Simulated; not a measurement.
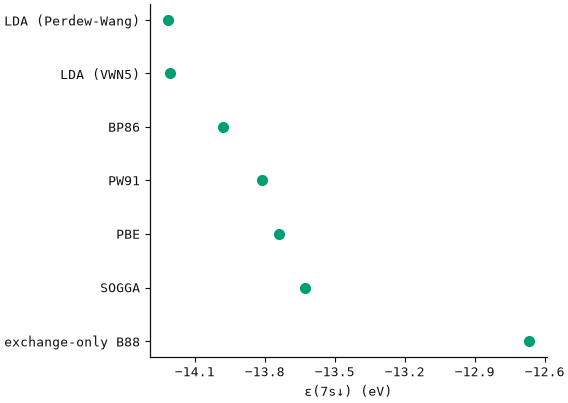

The bohrium ion Bh⁺; electrons: [Rn] 5f14 6d4 7s2 (high spin). All runs are scalar-relativistic, spin-polarised and spherical, computed with the in-house radial solver. The plot shows the eigenvalue (eV) of the 7s down orbital by 7 methods.

Q: How much do the methods differ, and in which order?

A: The deepest is LDA (Perdew-Wang) (−14.2) and the shallowest exchange-only B88 (−12.7), a spread of 1.55 eV. In order (eV): LDA (Perdew-Wang) (−14.2), LDA (VWN5) (−14.2), BP86 (−14.0), PW91 (−13.8), PBE (−13.7), SOGGA (−13.6), exchange-only B88 (−12.7).

Run times: 7 timed runs behind this needed 0.46 to 0.49 s of wall time each (median 0.47 s), on one thread (processor not recorded).
